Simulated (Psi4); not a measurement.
C₂HF₅: molecular dynamics (part 1 of 2)

C₂HF₅, SMILES FC(F)C(F)(F)F, computed with TPSS/STO-3G, RKS, dispersion D3(BJ) (Psi4 1.11).

The geometry comes from this level: PBE0-D4/def2-TZVP.

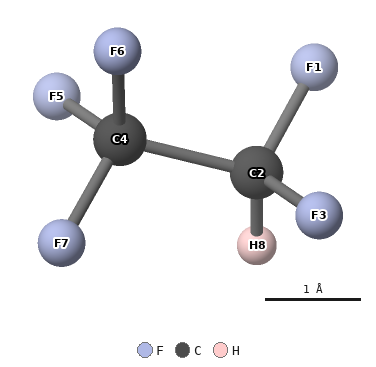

Figure 1. The input geometry (ball-and-stick view, seen at a tilt; atoms are numbered from 1 in the order of the input). Bond lengths as drawn: C–C 1.53 Å, C–F 1.32 to 1.34 Å and C–H 1.09 Å.

Input (c2hf5_ase.py)
```python
import numpy as np
from ase.calculators.psi4 import Psi4
from ase import Atoms
from ase import units
from ase.md.velocitydistribution import MaxwellBoltzmannDistribution, Stationary
from ase.md.verlet import VelocityVerlet

atoms = Atoms(['F', 'C', 'F', 'C', 'F', 'F', 'F', 'H'], positions=[
    [1.108900, -0.553860, 1.234420],
    [0.191970, -0.710550, 0.267130],
    [-0.910270, -1.264250, 0.795780],
    [-0.167930, 0.666540, -0.306450],
    [0.918210, 1.227580, -0.833280],
    [-0.654150, 1.470010, 0.628030],
    [-1.077870, 0.524920, -1.267700],
    [0.591130, -1.360390, -0.517920],
])
calc = Psi4(atoms=atoms, method='tpss-d3bj', basis='STO-3G', memory='1600MB', num_threads=1, charge=0, multiplicity=1, label='calc')
atoms.calc = calc

MaxwellBoltzmannDistribution(atoms, temperature_K=600.0, rng=np.random.default_rng(723))
Stationary(atoms)
dyn = VelocityVerlet(atoms, 0.25 * units.fs)
def show():
    ep, ek = atoms.get_potential_energy(), atoms.get_kinetic_energy()
    print(f'step {dyn.nsteps:3d}  Epot {ep:14.6f}  Ekin {ek:9.6f}  Etot {ep + ek:14.6f} eV  T {atoms.get_temperature():7.1f} K')
dyn.attach(show)
dyn.run(15)
```

Hardware: 1 thread of AMD EPYC (Zen 3), 128 GiB of memory available, shared host.

Command:
```bash
python c2hf5_ase.py
```

Log
```
gradient() will perform analytic gradient computation.

   => Loading Basis Set <=

    Name: STO-3G
    Role: ORBITAL
    Keyword: BASIS

   => TPSS-D3(BJ): Empirical Dispersion <=

        s6 =       1.000000
        s8 =       1.943500
        a1 =       0.453500
        a2 =       4.475200

         ---------------------------------------------------------
                                   SCF
                              RKS Reference
                        1 Threads,   1525 MiB Core
         ---------------------------------------------------------

  ==> Geometry <==

    Molecular point group: c1
    Full point group: C1

    Geometry (in Angstrom), charge = 0, multiplicity = 1:

       Center              X                  Y                   Z               Mass
    ------------   -----------------  -----------------  -----------------  -----------------
         F            1.198887064683    -0.777082901673     1.157453289534    18.998403162730
         C            0.266027001074    -0.921884190252     0.126707733554    12.000000000000
         F           -0.823327351801    -1.474006718028     0.696404918152    18.998403162730
         C           -0.039508272079     0.472877196563    -0.331681058856    12.000000000000
         F            1.010756175340     1.054260406136    -0.901350091984    18.998403162730
         F           -0.578383198770     1.261154064982     0.562864219615    18.998403162730
         F           -0.988719717723     0.299497767620    -1.346337508126    18.998403162730
         H            0.710877462674    -1.512132387251    -0.745875392899     1.007825032230

  Running in c1 symmetry.

  Rotational constants: A =      0.12154  B =      0.08076  C =      0.06701 [cm^-1]
  Rotational constants: A =   3643.76864  B =   2420.99038  C =   2008.96684 [MHz]
  Nuclear repulsion =  358.847371348480692

  Charge       = 0
  Multiplicity = 1
  Electrons    = 58
  Nalpha       = 29
  Nbeta        = 29

  ==> Algorithm <==

  SCF Algorithm Type is DF.
  DIIS enabled.
  MOM disabled.
  Fractional occupation disabled.
  Guess Type is SAD.
  Energy threshold   = 1.00e-08
  Density threshold  = 1.00e-08
  Integral threshold = 1.00e-12

  ==> Primary Basis <==

  Basis Set: STO-3G
    Blend: STO-3G
    Number of shells: 22
    Number of basis functions: 36
    Number of Cartesian functions: 36
    Spherical Harmonics?: true
    Max angular momentum: 1

  ==> DFT Potential <==

   => LibXC <=

    Version 7.1.2

   => Composite Functional: TPSS-D3BJ2B <=

    TPSS Meta-GGA XC Functional

    Deriv               =              1
    GGA                 =           TRUE
    Meta                =           TRUE

    Exchange Hybrid     =          FALSE
    MP2 Hybrid          =          FALSE

   => Exchange Functionals <=

    1.0000   XC_MGGA_X_TPSS

   => Correlation Functionals <=

    1.0000   XC_MGGA_C_TPSS

   => LibXC Density Thresholds  <==

    XC_MGGA_C_TPSS:  1.00E-15
    XC_MGGA_X_TPSS:  1.00E-15

   => Molecular Quadrature <=

    Radial Scheme          =       TREUTLER
    Pruning Scheme         =           NONE
    Nuclear Scheme         =       TREUTLER

    Blocking Scheme        =         OCTREE
    BS radius alpha        =              1
    Pruning alpha          =              1
    Radial Points          =             75
    Spherical Points       =            302
    Total Points           =         170169
    Total Blocks           =           1347
    Max Points             =            255
    Max Functions          =             32
    Weights Tolerance      =       1.00E-15

   => Loading Basis Set <=

    Name: (STO-3G AUX)
    Role: JKFIT
    Keyword: DF_BASIS_SCF

  ==> Integral Setup <==

  DFHelper Memory: AOs need 0.008 GiB; user supplied 0.748 GiB.
  SCF_SUBTYPE=INCORE selected. In-core MEM_DF algorithm will be used.
  Using in-core AOs.

  ==> MemDFJK: Density-Fitted J/K Matrices <==

    J tasked:                   Yes
    K tasked:                    No
    wK tasked:                   No
    Memory [MiB]:               766
    Algorithm:                 Core
    Schwarz Cutoff:           1E-12
    Mask sparsity (%):       2.3148
    Fitting Condition:        1E-10

   => Auxiliary Basis Set <=

  Basis Set: (STO-3G AUX)
    Blend: DEF2-UNIVERSAL-JKFIT
    Number of shells: 181
    Number of basis functions: 553
    Number of Cartesian functions: 663
    Spherical Harmonics?: true
    Max angular momentum: 4

  Cached 100.0% of DFT collocation blocks in 0.369 [GiB].

  Minimum eigenvalue in the overlap matrix is 2.4530805719E-01.
  Reciprocal condition number of the overlap matrix is 1.1859980020E-01.
    Using symmetric orthogonalization.

  ==> Pre-Iterations <==

  SCF Guess: Superposition of Atomic Densities via on-the-fly atomic UHF (no occupation information).

   -------------------------
    Irrep   Nso     Nmo
   -------------------------
     A         36      36
   -------------------------
    Total      36      36
   -------------------------

  ==> Iterations <==

                           Total Energy        Delta E     RMS |[F,P]|

   @DF-RKS iter SAD:  -566.36349810031459   -5.66363e+02   0.00000e+00
   @DF-RKS iter   1:  -567.78608800463792   -1.42259e+00   1.14019e-02 ADIIS/DIIS
   @DF-RKS iter   2:  -567.64977326764392    1.36315e-01   1.85090e-02 ADIIS/DIIS
   @DF-RKS iter   3:  -567.89402729345272   -2.44254e-01   8.74519e-04 ADIIS/DIIS
   @DF-RKS iter   4:  -567.89449577968469   -4.68486e-04   4.25446e-04 ADIIS/DIIS
   @DF-RKS iter   5:  -567.89465849052488   -1.62711e-04   6.34663e-05 DIIS
   @DF-RKS iter   6:  -567.89466202812059   -3.53760e-06   2.27794e-05 DIIS
   @DF-RKS iter   7:  -567.89466249523161   -4.67111e-07   2.91582e-06 DIIS
   @DF-RKS iter   8:  -567.89466250345174   -8.22013e-09   9.28079e-07 DIIS
   @DF-RKS iter   9:  -567.89466250424823   -7.96490e-10   2.15028e-07 DIIS
   @DF-RKS iter  10:  -567.89466250429450   -4.62705e-11   1.74873e-08 DIIS
   @DF-RKS iter  11:  -567.89466250429518   -6.82121e-13   9.93352e-09 DIIS
  Energy and wave function converged.

  ==> Post-Iterations <==

   Electrons on quadrature grid:
      Ntotal   =   57.9999734815 ; deviation = -2.652e-05

    Orbital Energies [Eh]
    ---------------------

    Doubly Occupied:

       1A    -24.162014     2A    -24.142970     3A    -24.142616
       4A    -24.102778     5A    -24.085114     6A    -10.008014
       7A     -9.957512     8A     -1.133290     9A     -1.076048
      10A     -1.047495    11A     -1.005270    12A     -0.994520
      13A     -0.630446    14A     -0.486007    15A     -0.426484
      16A     -0.400745    17A     -0.388515    18A     -0.356901
      19A     -0.330068    20A     -0.217374    21A     -0.197779
      22A     -0.189779    23A     -0.178528    24A     -0.172499
      25A     -0.161194    26A     -0.149773    27A     -0.142864
      28A     -0.138558    29A     -0.105751

    Virtual:

      30A      0.199770    31A      0.252935    32A      0.314606
      33A      0.330846    34A      0.353153    35A      0.388118
      36A      0.427563

    Final Occupation by Irrep:
              A
    DOCC [    29 ]
    NA   [    29 ]
    NB   [    29 ]

  @DF-RKS Final Energy:  -567.89466250429518

   => Energetics <=

    Nuclear Repulsion Energy =            358.8473713484806922
    One-Electron Energy =               -1508.4954524055067395
    Two-Electron Energy =                 645.8577815475732677
    DFT Exchange-Correlation Energy =     -64.0989927051061130
    Empirical Dispersion Energy =          -0.0053702897363014
    VV10 Nonlocal Energy =                  0.0000000000000000
    Total Energy =                       -567.8946625042951837

Computation Completed

Properties will be evaluated at   0.000000,   0.000000,   0.000000 [a0]

Properties computed using the SCF density matrix

 Multipole Moments:

 ------------------------------------------------------------------------------------
     Multipole            Electronic (a.u.)      Nuclear  (a.u.)        Total (a.u.)
 ------------------------------------------------------------------------------------

 L = 1.  Multiply by 2.5417464519 to convert [e a0] to [Debye]
 Dipole X            :         -0.7201605            0.8369721            0.1168116
 Dipole Y            :          1.6380736           -1.7607916           -0.1227179
 Dipole Z            :          0.7522497           -0.8586951           -0.1064455
 Magnitude           :                                                    0.2000882

 ------------------------------------------------------------------------------------

	total time  =          9 seconds =       0.15 minutes

         ------------------------------------------------------------
                                   SCF GRAD
         ------------------------------------------------------------

  ==> Geometry <==

    Molecular point group: c1
    Full point group: C1

    Geometry (in Angstrom), charge = 0, multiplicity = 1:

       Center              X                  Y                   Z               Mass
    ------------   -----------------  -----------------  -----------------  -----------------
         F            1.198887064683    -0.777082901673     1.157453289534    18.998403162730
         C            0.266027001074    -0.921884190252     0.126707733554    12.000000000000
         F           -0.823327351801    -1.474006718028     0.696404918152    18.998403162730
         C           -0.039508272079     0.472877196563    -0.331681058856    12.000000000000
         F            1.010756175340     1.054260406136    -0.901350091984    18.998403162730
         F           -0.578383198770     1.261154064982     0.562864219615    18.998403162730
         F           -0.988719717723     0.299497767620    -1.346337508126    18.998403162730
         H            0.710877462674    -1.512132387251    -0.745875392899     1.007825032230

  Nuclear repulsion =  358.847371348480692

  ==> Basis Set <==

  Basis Set: STO-3G
    Blend: STO-3G
    Number of shells: 22
    Number of basis functions: 36
    Number of Cartesian functions: 36
    Spherical Harmonics?: true
    Max angular momentum: 1

  ==> DFJKGrad: Density-Fitted SCF Gradients <==

    Gradient:                    1
    J tasked:                  Yes
    K tasked:                   No
    wK tasked:                  No
    Integrals threads:           1
    Memory [MiB]:             1144
    Schwarz Cutoff:          1E-12
    Fitting Condition:       1E-10

   => Auxiliary Basis Set <=

  Basis Set: (STO-3G AUX)
    Blend: DEF2-UNIVERSAL-JKFIT
    Number of shells: 181
    Number of basis functions: 553
    Number of Cartesian functions: 663
    Spherical Harmonics?: true
    Max angular momentum: 4

  ==> DFT Potential <==

   => LibXC <=

    Version 7.1.2

   => Composite Functional: TPSS-D3BJ2B <=

    TPSS Meta-GGA XC Functional

    Deriv               =              1
    GGA                 =           TRUE
    Meta                =           TRUE

    Exchange Hybrid     =          FALSE
    MP2 Hybrid          =          FALSE

   => Exchange Functionals <=

    1.0000   XC_MGGA_X_TPSS

   => Correlation Functionals <=

    1.0000   XC_MGGA_C_TPSS

   => LibXC Density Thresholds  <==

    XC_MGGA_C_TPSS:  1.00E-15
    XC_MGGA_X_TPSS:  1.00E-15

   => Molecular Quadrature <=

    Radial Scheme          =       TREUTLER
    Pruning Scheme         =           NONE
    Nuclear Scheme         =       TREUTLER

    Blocking Scheme        =         OCTREE
    BS radius alpha        =              1
    Pruning alpha          =              1
    Radial Points          =             75
    Spherical Points       =            302
    Total Points           =         170169
    Total Blocks           =           1347
    Max Points             =            255
    Max Functions          =             32
    Weights Tolerance      =       1.00E-15

  -Total Gradient:
     Atom            X                  Y                   Z
    ------   -----------------  -----------------  -----------------
       1       -0.033959567844     0.005198277253    -0.021981477541
       2       -0.055934726854     0.039637275756    -0.013594314108
       3        0.056824510922     0.036291362006    -0.015381110981
       4        0.036038937009     0.016846718663     0.071156165328
       5       -0.081122316934    -0.041905050209     0.033411716497
       6        0.039913750759    -0.064139208566    -0.086146517395
       7        0.034132285546     0.003550957260     0.034067088773
       8        0.003933907992     0.004497492421    -0.001722221760

	total time  =          1 seconds =       0.02 minutes
```

Run time: the Psi4 run behind this (8 atoms in its input) took 3 min (wall time) on one thread of AMD EPYC 7R43 (Zen 3). The machine was shared with other jobs, which can slow a run.
